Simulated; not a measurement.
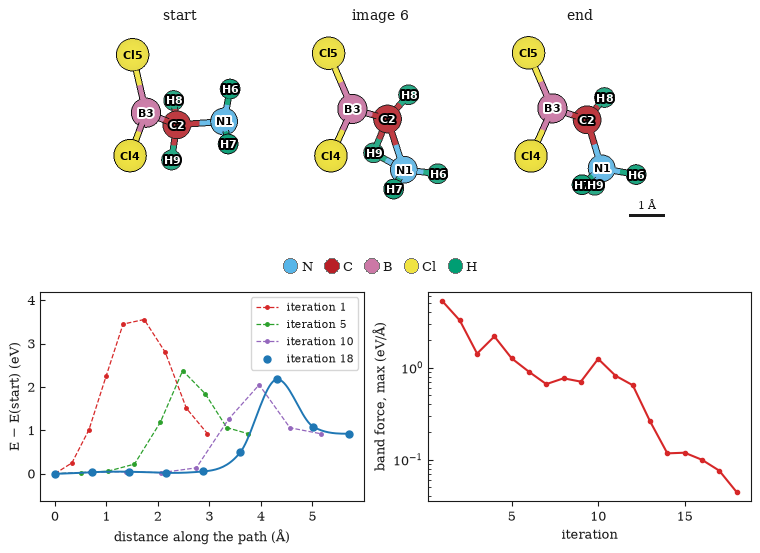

NEB run on CH$_{4}$BCl$_{2}$N. Images are numbered from 0 (start) to 8 (end). The plot follows the band through its iterations. A ball-and-stick model, seen at a tilt.

Computed with an electronic-structure code, UKS PBE-D4/def2-SVP. Settings: 7 movable images; climbing image; force threshold 0.05 eV/Å; iteration limit 60; starting path through a guess of the saddle point.

Q: How did the profile develop, and is the result final?

A: The run is converged, with reservations. The band converged in 18 iterations. The largest component of the band force went from 5.3 to 0.045 eV/Å. The climbing image converged on the top of the path. Its vibrational analysis gives one imaginary mode (1456i cm⁻¹), as a transition state must have. The first iteration put the highest image at 3.56 eV. The highest point, image 6, lies 2.18 eV above the start and 1.26 eV above the end; the end is at +0.92 eV relative to the start.

Wall times: PBE-D4/def2-SVP vibrational analysis, 41 s; PBE-D4/def2-SVP path search (9 atoms), 3 min. They ran on 2 threads of Intel Xeon 6975P-C (Granite Rapids). Each time covers all that its run computed. The hosts were shared, and the program was a development build.
